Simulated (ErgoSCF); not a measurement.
# SiH2OF (SMILES [O][SiH2]F): levels of theory compared

Wanted: a comparison of 3 runs (UHF/def2-SVP, UPBE0/def2-SVP, UPBE/def2-SVPD) of SiH2OF. 

The calculation is run with ErgoSCF 3.8.

3 further runs of the same task are left out: 2 that didn't finish, 1 set aside as unsound or not needed.

### Step 1. The system as given

SiH2OF has 5 atoms, charge 0, and is taken as a doublet. As SMILES, `[O][SiH2]F`. The coordinates come from a GFN2-xTB relaxation.

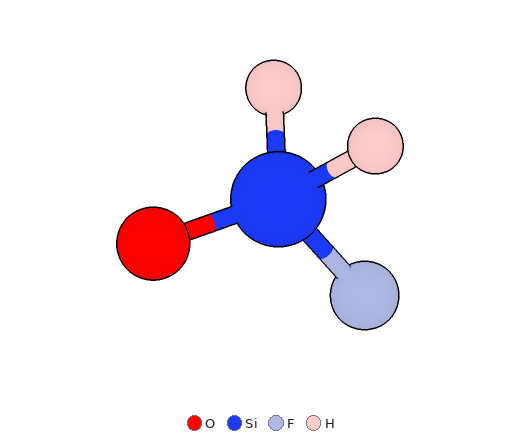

Viewed from a chosen angle; oxygen red, silicon blue, fluorine light blue, hydrogen pink.

### Step 2. A single-point energy at UHF/def2-SVP (run 1)

molecule.xyz reads:

```xyz
5

O     -1.280720     0.624890     0.840000
Si    -0.098050     0.049970     0.074930
F      1.215530    -0.448250     0.859080
H     -0.358500    -1.130490    -0.796990
H      0.521740     0.903870    -0.977030
```

ergo.in reads:

```
set_nthreads("env")
spin_polarization = 1
scf.output_mulliken_pop = 1
scf.use_diagonalization = 1
tmpdir = "."
scf.max_number_of_iterations = 120
basis = "def2-SVP"
molecule "molecule.xyz"
run "HF"
```

The basis set def2-SVP is read from a file made from the Basis Set Exchange's data (not shown).

Command:

```console
$ ergo < ergo.in
```

The log of the run:

```text
[...]
INSC SCF_general constructor, number of basis functions: 56
[...]
INSC Energy   1 =       -215.10210383969
[...]
INDE E_LUMO =         -0.00868231100
[...]
INSC Energy  28 =       -464.17357269883  ( diff     -0.000000000011255 )
[...]
RESC CONVERGED after  28 iterations.
RESC FINAL ENERGY:       -464.17357269883
RESC FINAL <S2> =          0.75956193533
[...]
INSC SCF: dipole_moment_x [atomic units] =      -0.38776613
INSC SCF: dipole_moment_y [atomic units] =       0.14917766
INSC SCF: dipole_moment_z [atomic units] =      -0.25470485
[...]
```

It took 18 s on 1 thread of AMD EPYC 9R45 (Zen 5), shared host; peak memory 0.27 GiB.

### Step 3. A single-point energy at UPBE0/def2-SVP (run 2)

ergo.in reads:

```
set_nthreads(1)
basis = "def2-SVP"
tmpdir = "."
scf.use_diagonalization = 1
charge = 0
XC.sparse_mode = 0
XC.angint = 41
scf.output_mulliken_pop = 1
XC.radint = 1e-11
spin_polarization = 1
scf.max_number_of_iterations = 120
molecule_inline
O   -2.42021004   1.18087096   1.58736994
Si  -0.18528765   0.09442961   0.14159718
F    2.29701880  -0.84706974   1.62342592
H   -0.67746682  -2.13631649  -1.50609282
H    0.98594571   1.70806675  -1.84631912
EOF
run "PBE0"
```

The basis set def2-SVP is read from a file made from the Basis Set Exchange's data (not shown).

Command:

```console
$ ergo ergo.in
```

The log of the run:

```text
[...]
INDF Weighted mixed functional:
[...]
INSC Energy   1 =       -222.80779440728
[...]
INDE E_LUMO =         -0.21683494126
[...]
INSC Energy  27 =       -465.21288610684  ( diff     -0.000000000014325 )
[...]
RESC CONVERGED after  27 iterations.
RESC FINAL ENERGY:       -465.21288610684
RESC FINAL <S2> =          0.75997806190
[...]
INSC SCF: dipole_moment_x [atomic units] =      -0.03447325
INSC SCF: dipole_moment_y [atomic units] =      -0.03336843
INSC SCF: dipole_moment_z [atomic units] =      -0.57589712
[...]
```

Run time: 25 s. Hardware: 1 thread of AMD EPYC 9R45 (Zen 5), shared host; peak memory 0.27 GiB.

### Step 4. The energy at UPBE/def2-SVPD (run 3)

job.ego reads:

```
set_nthreads(1)
basis = "def2-SVPD"
XC.angint = 41
tmpdir = "."
scf.output_mulliken_pop = 1
XC.radint = 1e-11
scf.max_number_of_iterations = 120
spin_polarization = 1
scf.use_diagonalization = 1
XC.sparse_mode = 0
molecule_inline
O     -2.42021004     1.18087096     1.58736994
Si    -0.18528765     0.09442961     0.14159718
F      2.29701880    -0.84706974     1.62342592
H     -0.67746682    -2.13631649    -1.50609282
H      0.98594571     1.70806675    -1.84631912
EOF
run "PBE"
```

The basis set def2-SVPD is read from a file made from the Basis Set Exchange's data (not shown).

Command:

```console
$ ergo < job.ego
```

The log of the run:

```text
[...]
INDF Weighted mixed functional:
[...]
INSC Energy   1 =       -177.19462533062
[...]
INDE E_LUMO =         -0.26553395376
[...]
INSC Energy  50 =       -465.21274922092  ( diff      0.000000000000568 )
[...]
RESC CONVERGED after  50 iterations.
RESC FINAL ENERGY:       -465.21274922092
RESC FINAL <S2> =          0.75500274601
[...]
INSC SCF: dipole_moment_x [atomic units] =       0.19289895
INSC SCF: dipole_moment_y [atomic units] =      -0.14985971
INSC SCF: dipole_moment_z [atomic units] =      -0.78196523
[...]
```

It took 63 s on 1 thread of AMD EPYC 9R45 (Zen 5), shared host; peak memory 0.27 GiB.

### Step 5. Overview of the runs

```csv
run,level,integration grid,radint,energy (Eh),dipole moment (D),⟨S²⟩,wall time
1,UHF/def2-SVP,–,–,-464.173573,1.24,0.760,18 s
2,UPBE0/def2-SVP,Turbo,1e-11,-465.212886,1.47,0.760,25 s
3,UPBE/def2-SVPD,Turbo,1e-11,-465.212749,2.08,0.755,63 s
```

### Step 6. Summary of results

```
            quantity          value
 run 3: total energy  -465.21275 Eh
run 3: dipole moment         2.08 D
         run 3: ⟨S²⟩          0.755
```

**Reading.** The dipole moment (its size) runs from 1.24 D (UHF/def2-SVP) to 2.08 D (UPBE/def2-SVPD). The two ends differ in method and basis. Totals of different functionals can't be ranked against each other. All runs together took 1.8 min, the longest 63 s.
